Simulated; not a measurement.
Single-point calculation of Sr₃Hg

The run: single-point calculation of Sr₃Hg (Immm, 4 atoms in the cell). Method and program: DFT, PBE, plane waves, PAW, no spin polarisation.

The structure was made by a generator, so it may or may not be a known phase. Figures and captions count atoms from 1; the log counts them from 0 in places.

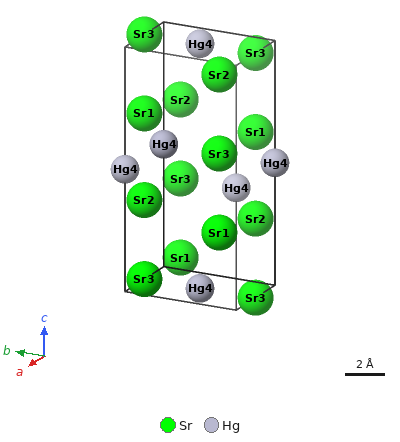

*The structure (spheres-only view of the cell 2 times as large as that of the calculation, set on its symmetry axes, seen at an oblique angle; atoms are numbered from 1 in the order of the input). An atom can appear more than once, as a periodic image.*

## Input file
```yaml
crystal:
  lattice:
    - [-2.22445661, 3.2470665336, 6.7401573662]
    - [2.22445661, -3.2470665336, 6.7401573662]
    - [2.22445661, 3.2470665336, -6.7401573662]
  atoms:
    - { symbol: Sr, position: [0.6770195599, 0.1770195599, 0.5] }
    - { symbol: Sr, position: [0.3229804401, 0.8229804401, 0.5] }
    - { symbol: Sr, position: [0.0, 0.5, 0.5] }
    - { symbol: Hg, position: [0.5, 0.5, 0.0] }
basis:
  ecutwfc: 420
kpoints:
  mp_grid: { grid: [12, 12, 12] }
hamiltonian:
  xc: pbe
scf:
  occupations: { method: fermi_dirac, width: 0.15 }
  initial_density: { chi_scale: 0.3 }
output:
  forces: true
  eigenvalues: true
  stress: true
```

Run on 1 thread of Arm Neoverse N1, 60 GiB of memory available, shared host.

Run as:
```bash
dft run input.yaml --threads 1 --pin off --max-ram 2560MiB --backend cpu --events-out ev --progress --plain --runs-dir out
```

## The program's output
```
basis.fft_grid_basis auto: the FFT boxes are laid along the combinations [[1, 0, 1], [0, 1, 1], [0, 0, 1]] of the cell's own vectors, 6.494, 4.449 and 7.805 Å long. The dense box has 45×30×54 points. Along the cell's own vectors, as sized, it would have 54×54×54, 2.16 times as many. Of the 8 symmetry operations that the crystal satisfies within crystal.symmetry.tolerance (time reversal apart; of a slab, those that keep its plane) the dense box along the cell's own vectors carries 8, and the one as laid loses 6 of those. basis.fft_grid_basis: typed keeps the cell's own vectors: state it where this run's energies or levels are differenced outside the engine with another run's, or held beside a run that keeps those vectors.
band count auto-derived: 31 (N_el = 50.0; filled up to band 25; 30 by the electrons, moments and atoms)
Engine: dft, aarch64-unknown-linux-gnu
Pseudopotentials: kind: paw
Pseudopotential: Sr, paw, valence charge 10, recommended cutoff 420 eV (normal), Sr.paw
Pseudopotential: Hg, paw, valence charge 20, recommended cutoff 420 eV (normal), Hg.paw
Functional definition: PBE
  parameter kappa = 0.804
  parameter beta = 0.06672455060314922
  exchange = pbe_x(kappa = kappa, mu = beta*pi^2/3)
  correlation = pbe_c(beta = beta)
Crystal: 4 atoms, lattice volume = 194.736 Å³
Basis set: ecut = 420 eV, 3815 PW (Γ), FFT grids on a1+a3, a2+a3, a3, exchange–correlation on 90×60×108 points (8 copies of the dense FFT grid, shifted against one another)
Bands: 31, of which v1, the nominal top of the filled ones, is band 25 counted from 1 (24 counted from 0)
Symmetry: 8 space group operations
Space group: Immm (ITA 71), of the structure as read, at distance tolerance 5.8e-5 Å
k-points: 280 of 1728
Non-local potential: Sr, projectors of the file, l = 0: 3, l = 1: 2, l = 2: 2
Non-local potential: Hg, projectors of the file, l = 0: 3, l = 1: 2, l = 2: 2, l = 3: 1
PAW form: soft (Blöchl's): semilocal exchange-correlation on the pseudo side does not see the compensation charge
PAW one-centre angular grid: Sr, 110 points (default); XC on 64 Gauss nodes
PAW one-centre angular grid: Hg, 590 points (default); XC on 64 Gauss nodes
Initial density: superposition of atomic densities (chi_scale 0.3, normalization cell, long waves kept (reshape's long-wave potential 0.14 eV rms))
Initial wavefunctions: pseudopotential atomic-orbital guess
Functional: x = pbe(κ = 0.804, μ = 0.2195149727645171), c = pbe(β = 0.06672455060314922)
SCF iter   1: F=—  HF=-24570.168214 eV  |F-HF|=—  |Δ(HF+E_count)|=         —  Δρ=4.01e-1  dr2=1.03e3  ethr=3.10e-3  ⟨swp⟩=11.7  Hψ=127395  notcnv=0
automatic band count: the SCF goes on with 37 bands, as 31 were too few: the levels above may hold too much charge
preconditioner: auto → Kerker (q_TF=auto, 2.175 Å⁻¹)  [metal: Δε(μ)=0.000 eV  Ē_g=3.184 eV  σ=0.150 eV  W_gap=0.00  n_scr=38 (ndim 8)  ℏωp=11.3 eV  f_vac=0.000  D(μ)=8.86/eV (n_scr^D=78)]
SCF iter   2: F=—  HF=-24452.710510 eV  |F-HF|=—  |Δ(HF+E_count)|=    1.17e2  Δρ=1.22e-1  dr2=2.70e1  ethr=3.10e-3  ⟨swp⟩=13.8  Hψ=84914  notcnv=0  defer=275
SCF iter   3: F=—  HF=-24448.384821 eV  |F-HF|=—  |Δ(HF+E_count)|=    4.33e0  Δρ=5.43e-2  dr2=6.80e0  ethr=3.10e-3  ⟨swp⟩=4.7  Hψ=26497  notcnv=0  defer=84
SCF iter   4: F=—  HF=-24447.265868 eV  |F-HF|=—  |Δ(HF+E_count)|=    1.12e0  Δρ=8.87e-3  dr2=5.06e-1  ethr=3.10e-3  ⟨swp⟩=4.7  Hψ=24615  notcnv=0  defer=61
SCF iter   5: F=—  HF=-24447.179991 eV  |F-HF|=—  |Δ(HF+E_count)|=   8.59e-2  Δρ=3.23e-3  dr2=8.99e-2  ethr=1.01e-3  ⟨swp⟩=1.8  Hψ=11658  notcnv=0  defer=31
SCF iter   6: F=—  HF=-24447.166924 eV  |F-HF|=—  |Δ(HF+E_count)|=   1.31e-2  Δρ=1.55e-3  dr2=1.00e-2  ethr=1.80e-4  ⟨swp⟩=2.6  Hψ=14483  notcnv=0  defer=30
SCF iter   7: F=—  HF=-24447.165167 eV  |F-HF|=—  |Δ(HF+E_count)|=   1.76e-3  Δρ=4.39e-4  dr2=1.15e-3  ethr=2.00e-5  ⟨swp⟩=2.2  Hψ=13691  notcnv=0  defer=12
SCF iter   8: F=—  HF=-24447.164904 eV  |F-HF|=—  |Δ(HF+E_count)|=   2.64e-4  Δρ=1.68e-4  dr2=1.21e-4  ethr=2.30e-6  ⟨swp⟩=2.2  Hψ=13727  notcnv=0  defer=6
SCF iter   9: F=—  HF=-24447.164869 eV  |F-HF|=—  |Δ(HF+E_count)|=   3.44e-5  Δρ=2.63e-5  dr2=2.37e-6  ethr=2.42e-7  ⟨swp⟩=2.2  Hψ=14016  notcnv=0  defer=4
SCF iter  10: F=—  HF=-24447.164873 eV  |F-HF|=—  |Δ(HF+E_count)|=   3.86e-6  Δρ=6.42e-6  dr2=1.27e-7  ethr=4.74e-9  ⟨swp⟩=3.5  Hψ=21002  notcnv=0  defer=3
SCF iter  11: F=-24447.164873 eV  HF=-24447.164873 eV  |F-HF|=1.16e-9  |Δ(HF+E_count)|=   3.04e-8  Δρ=1.48e-6  dr2=7.58e-9  ethr=2.00e-10  ⟨swp⟩=16.5  Hψ=69273  notcnv=0
SCF 1 converged in 11 iterations: F = -24447.164873 eV  dr2 = 7.58e-9
  greatest PAW one-centre occupation: 1.000 electrons in one spin orbital (limit 2), on the Hg atom at site 3 (counted from 0), in its partial waves of l = 0
```

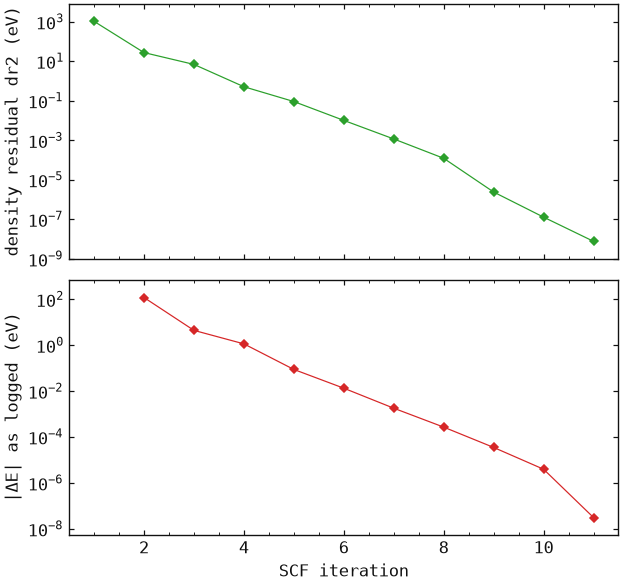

*Convergence of the self-consistent field: density residual dr2 and size of the energy change against the SCF iteration.*

The residual falls at every step.

```
SCF converged after 11 iterations
Free energy (F): -24447.164873 eV
Harris-Foulkes:  -24447.164873 eV  (|F-HF|=1.16e-9)
Internal energy: -24446.839542 eV  (E = F + TS)
E sigma→0 (E₀):  -24447.002207 eV
Entropy (-TS):   -0.325332 eV (-81.333 meV/atom)
Fermi energy:    5.971181 eV
--- Per-component energies (eV) ---
  E_band       = -958.169721
  E_kinetic    = 1330.766253
  E_local      = -6815.319331  (includes V_loc(G=0)·N_el)
  E_nonlocal   = 677.712355
  E_hartree    = 2577.255827
  E_xc         = -736.013206
  E_vxc        = -742.519284  (∫ρ·V_xc dr)
  E_paw        = -18027.786950  (= ΣΔE_a)
  E_vpaw       = -563.324496  (= ΣTr[D̂ρ^β])
  E_aug_tail   = 0.000916  (compensation charges beyond the density's cutoff)
  E_ewald      = -3453.455405
  E_smearing   = -0.325332  (= −TS)
  E_closure    = -0.000000  (closes the sum)
  Σ components = -24447.164873   (vs F -24447.164873, Δ=0.00e0)
--- Forces (eV/Å), atoms counted from 1 ---
  atom   1  Sr     0.00000000    -0.00000000    -0.00034982
  atom   2  Sr     0.00000000     0.00000000     0.00034982
  atom   3  Sr     0.00000000     0.00000000     0.00000000
  atom   4  Hg     0.00000000     0.00000000     0.00000000
  max |Σ_I F_I| component: 6.94e-18 eV/Å
--- Stress (GPa, compression-positive) ---
       -0.001766       0.000000       0.000000
        0.000000      -0.001905      -0.000000
        0.000000      -0.000000      -0.000208
  P = ⅓ Tr σ = -0.0013 GPa (-0.013 kbar)
--- Band table (eV; the first three rows and the last of 280) ---
  k-point 0: bands = ["-109.5795", "-57.9957", "-57.9921", "-57.9903", "-30.5675", "-30.5144", "-30.5079", "-12.5874", "-12.5548", "-12.5531", "-12.5342", "-12.5328", "-12.4699", "-12.4696", "-12.4652", "-12.4378", "-1.5401", "-1.4589", "-1.4422", "-1.3887", "-1.3523", "0.2778", "4.1815", "5.1908", "5.7741", "6.1746", "6.2921", "6.7462", "7.7259", "8.3059", "8.5014", "8.5080", "8.8652", "9.0091", "9.5157", "9.8492", "10.0001"]
  k-point 1: bands = ["-109.5795", "-57.9957", "-57.9921", "-57.9903", "-30.5673", "-30.5141", "-30.5080", "-12.5888", "-12.5584", "-12.5500", "-12.5419", "-12.5217", "-12.4736", "-12.4699", "-12.4690", "-12.4438", "-1.5310", "-1.4597", "-1.4331", "-1.3878", "-1.3559", "0.3422", "4.2004", "5.2150", "5.6590", "6.1398", "6.4781", "6.8136", "7.5788", "8.2373", "8.4381", "8.4529", "8.5779", "9.3321", "9.4452", "9.7809", "9.9005"]
  k-point 2: bands = ["-109.5795", "-57.9957", "-57.9921", "-57.9903", "-30.5668", "-30.5130", "-30.5081", "-12.5894", "-12.5710", "-12.5460", "-12.5409", "-12.5114", "-12.4823", "-12.4818", "-12.4721", "-12.4562", "-1.5065", "-1.4617", "-1.4078", "-1.3855", "-1.3656", "0.5255", "4.2505", "5.2812", "5.5593", "6.0930", "6.5696", "6.9077", "7.4299", "7.9762", "8.1624", "8.3997", "8.5870", "9.2900", "9.4485", "9.6949", "9.7904"]
  k-point 279: bands = ["-109.5795", "-57.9957", "-57.9921", "-57.9903", "-30.5673", "-30.5140", "-30.5086", "-12.5759", "-12.5719", "-12.5546", "-12.5169", "-12.5036", "-12.4971", "-12.4797", "-12.4638", "-12.4422", "-1.5419", "-1.4593", "-1.4434", "-1.3906", "-1.3520", "0.4576", "3.3437", "4.9374", "5.8962", "6.8083", "7.2777", "7.3513", "7.4142", "7.6694", "7.8593", "8.7669", "8.9568", "9.1132", "9.2085", "10.1893", "10.2272"]
```

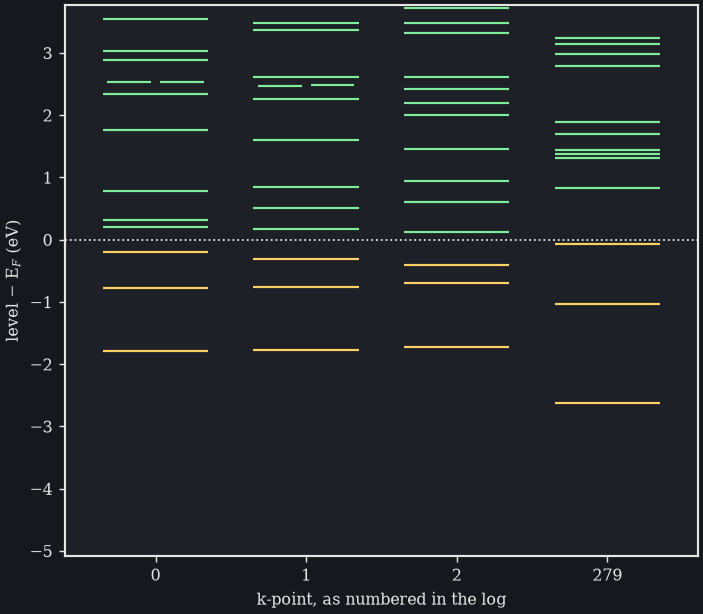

*Kohn–Sham levels near the Fermi level (dotted) at the few k-points that the log prints; levels within 0.02 eV of each other stand side by side.*

The system is metallic on the full mesh.

## Key numbers

- outcome: converged
- space group (tolerance 0.01 Å): Immm (71)
- electrons treated: 50
- free energy: −24447.1649 eV
- Fermi energy: 5.971 eV
- gap on the k-point mesh: none (metallic)
- pressure: 0.00 GPa
- largest force (length of the vector): under 0.001 eV/Å
- wall time: 5.4 min
- peak memory: 1.4 GiB

## Notes

Settings chosen away from the usual ones: scf.initial_density.chi_scale set to 0.3. Spin–orbit coupling is left out, which matters for Hg.
